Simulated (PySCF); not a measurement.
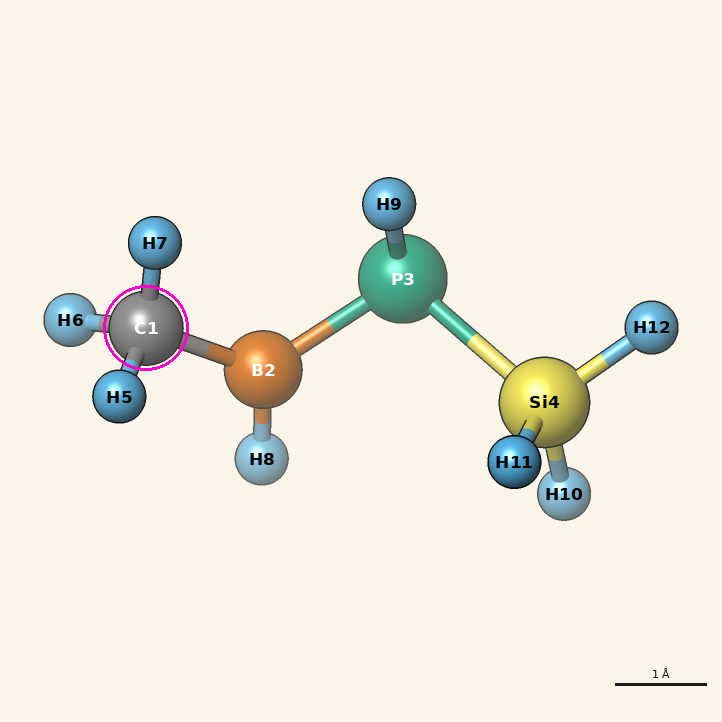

Orthographic view. Distant atoms are faded towards the background colour. The geometry was computed by an optimisation with GFN2-xTB. No frequency run is at hand to confirm it as a minimum.

Question: Which atoms are bonded to the circled atom?

Answer: The circled atom is C1; it is bonded to B2, H5, H6, H7.

Question: Which atom is nearest the viewer?

Answer: H11, 1.4 Å in front of the mean position.

Question: What is the shortest path along bonds from the circled atom to H10?

Answer: C1–B2–P3–Si4–H10, 4 bonds; through space the two are 5.10 Å apart.

Question: Which two atoms are farthest apart in space?

Answer: H6 and H12, 6.50 Å.

Cost: the TDDFT CAM-B3LYP/def2-SVPD run behind this (12 atoms in its input) took 21 s on one thread (processor not recorded).
